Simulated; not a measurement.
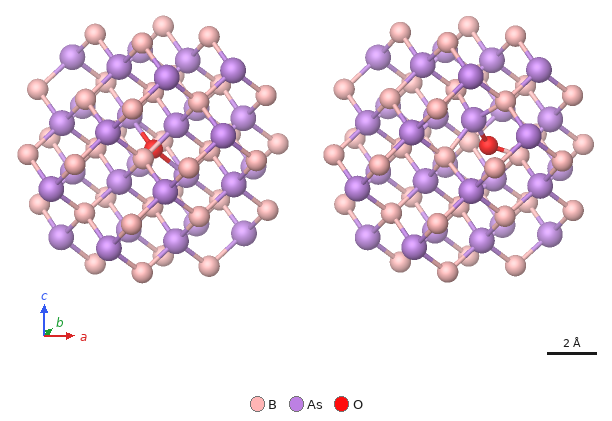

Two geometries of a defect cell of composition B₃₂As₃₂O (cell charge +1), drawn at one scale. One is the start of a relaxation, the other its converged end. The picture is a ball-and-stick view of the atoms within 5.8 Å of the atom that moves most (axes of the cell of the calculation (origin shifted)), seen slightly off an axis.

Theory: DFT, PBEsol, PAW, plane waves. Set-up: plane-wave cutoff 420 eV; k-point mesh 1 × 1 × 1; mesh shifted by (0.25, 0.25, 0.25); collinear spin; atoms relaxed in a fixed cell; force threshold 0.03 eV/Å; at most 80 steps.

Question: Which of the two is the end point?

Answer: The right one is the relaxed one. The atoms of the start lie slightly off their symmetric places, so part of the fall in energy undoes that. The energy falls by 5.538 eV per cell of the calculation in 17 geometry steps. The largest force component goes from 1.4 to 0.026 eV/Å. The atom that moves furthest is the O atom (1.33 Å roughly along [3 −1 1]). Largest moves by element: O 1.33 Å, As 0.50 Å, B 0.33 Å. The cell doesn't change. Some distances before and after: B–O 2.341 → 1.373 Å, As–O 2.082 → 3.020 Å, As–O 2.076 → 2.980 Å, As–B 2.060 → 2.878 Å. New bonds form, among them: B–O (2.34 → 1.37 Å). Bonds break, among them: As–B (2.06 → 2.88 Å), As–O (2.08 → 2.98 Å), As–O (2.08 → 3.02 Å). Bond angles that change, for instance: B–As–O 179.1° → 118.2°, B–As–O 69.7° → 89.7°, B–As–O 69.8° → 87.9°. Cost: 26 s on 1 × NVIDIA GB300 Max-Q with 8 threads of Arm Neoverse-V2, peak memory 2 GiB.

Limits of the set-up: the cell is charged, on a uniform background, and energies carry no finite-size correction.
